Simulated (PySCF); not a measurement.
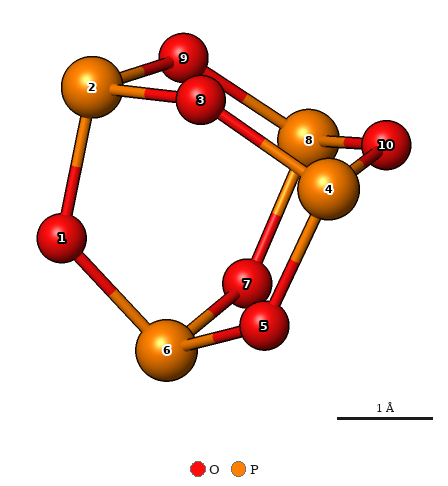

**Figure 1.** The structure as given in the input (ball-and-stick view, seen at a tilt; atoms are numbered from 1 in the order of the input).

NMR shielding calculation of P4O6

System: P4O6 (phosphorus(iii) oxide).
Method: GIAO KT3/def2-SVPD NMR shielding, non-relativistic, gas phase (PySCF 2.14.0).

The geometry comes from this level: GFN2-xTB. It belongs to a series of runs on one base structure; here: KT3/def2-SVPD; aux def2-qzvpp-jkfit. Figures and captions count atoms from 1; the log counts them from 0 in places.

The input:
```
{"job": {"kind": "nmr", "xc": "KT3", "basis": "def2-SVPD", "pop": true, "scf": {"aux": "def2-qzvpp-jkfit"}}, "charge": 0, "multiplicity": 1}
O      1.230188    -1.268047    -0.200046
P      1.406918    -0.258398     1.083033
O      1.280706     1.190781     0.320762
P      0.087479     1.646923    -0.711119
O      0.099016     0.366086    -1.739119
P      0.028361    -1.219680    -1.318142
O     -1.279525    -1.189496    -0.325185
P     -1.519061    -0.167114     0.937351
O     -0.096792    -0.365583     1.734063
O     -1.228409     1.269182     0.195872
```

The first line tells a small driver script what to run in PySCF; the rest is the geometry in Å.

Hardware: 1 CPU thread, shared host.

Launch command:
```bash
OMP_NUM_THREADS=1 python <driver script> task.json out
```

What the program printed:
```
final grid: 114952 points
cycle   1  E = -1831.8057949280  dE =  2.798e+00  |g| = 1.681e+00  |ddm| = 6.313e+00
cycle   2  E = -1830.5506986118  dE =  1.255e+00  |g| = 2.975e+00  |ddm| = 5.067e+00
cycle   3  E = -1832.3287430972  dE = -1.778e+00  |g| = 1.411e-01  |ddm| = 3.140e+00
cycle   4  E = -1832.3326348953  dE = -3.892e-03  |g| = 7.902e-02  |ddm| = 4.277e-01
cycle   5  E = -1832.3340889277  dE = -1.454e-03  |g| = 5.765e-03  |ddm| = 1.397e-01
cycle   6  E = -1832.3340982115  dE = -9.284e-06  |g| = 5.919e-04  |ddm| = 1.918e-02
cycle   7  E = -1832.3340982313  dE = -1.982e-08  |g| = 5.095e-04  |ddm| = 2.680e-03
cycle   8  E = -1832.3340982852  dE = -5.386e-08  |g| = 5.527e-05  |ddm| = 6.948e-04
cycle   9  E = -1832.3340982859  dE = -6.889e-10  |g| = 1.605e-05  |ddm| = 1.979e-04
converged SCF energy = -1832.3340982859

GIAO shielding tensors (ppm)
atom      isotropic    diamagn.    paramagn.     s11        s22        s33       span
  0 O      172.467     365.659    -193.192     81.600    173.154    262.646    181.047
  1 P      307.976     960.084    -652.108    202.713    202.916    518.298    315.586
  2 O      172.472     365.657    -193.184     81.629    173.167    262.621    180.992
  3 P      307.936     960.077    -652.141    202.686    202.931    518.189    315.503
  4 O      172.466     365.629    -193.163     81.571    173.088    262.738    181.167
  5 P      307.974     960.077    -652.103    202.793    202.923    518.207    315.414
  6 O      172.464     365.675    -193.211     81.586    173.123    262.683    181.097
  7 P      307.933     960.078    -652.145    202.657    202.916    518.226    315.570
  8 O      172.456     365.695    -193.239     81.682    173.161    262.524    180.842
  9 O      172.478     365.673    -193.194     81.572    173.151    262.712    181.139
```

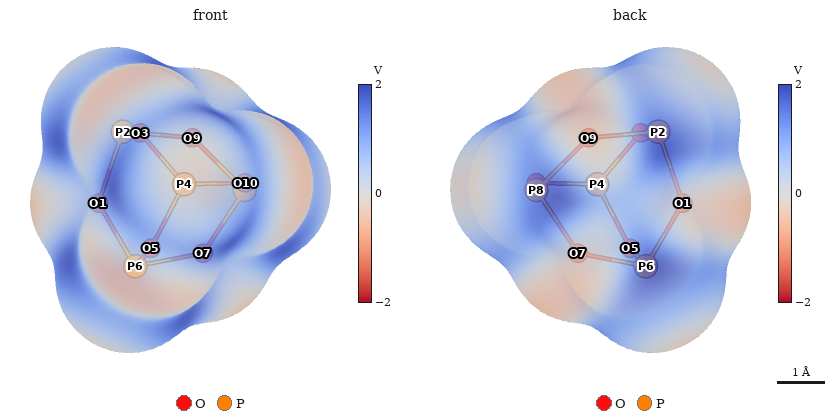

**Figure 2.** The electrostatic potential painted on the density surface at 0.004 e/bohr³, seen at a tilt and from behind; the colour scale runs from red (negative) to blue (positive). Its dipole moment is zero.

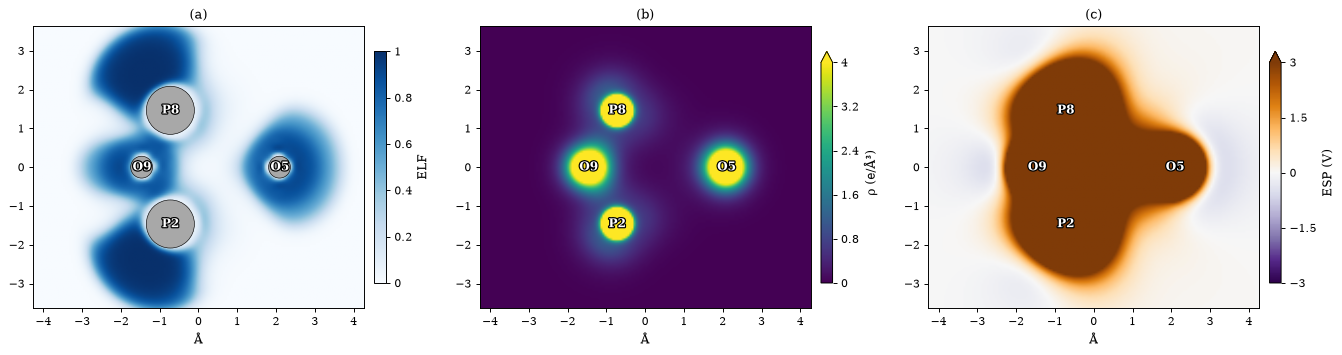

**Figure 3.** (a) electron localisation function; (b) total electron density; (c) electrostatic potential on the plane of atoms P2, O9 and P8. Grey discs, where drawn, cover atomic cores. Atoms in the plane: P and O.

Key numbers:

- outcome: converged
- total energy: −1832.334098 hartree
- HOMO: −7.07 eV
- LUMO: −2.40 eV
- dipole moment: 0.00 D
- isotropic shielding, O: 172.5 ppm
- isotropic shielding, P: 307.9 ppm
- wall time: 58 s
- peak memory: 0.8 GiB

Remarks:

Settings chosen away from the usual ones: KT3/def2-SVPD; aux def2-qzvpp-jkfit.

Hardware used: one thread of Arm Neoverse V1. The machine was shared with other jobs.
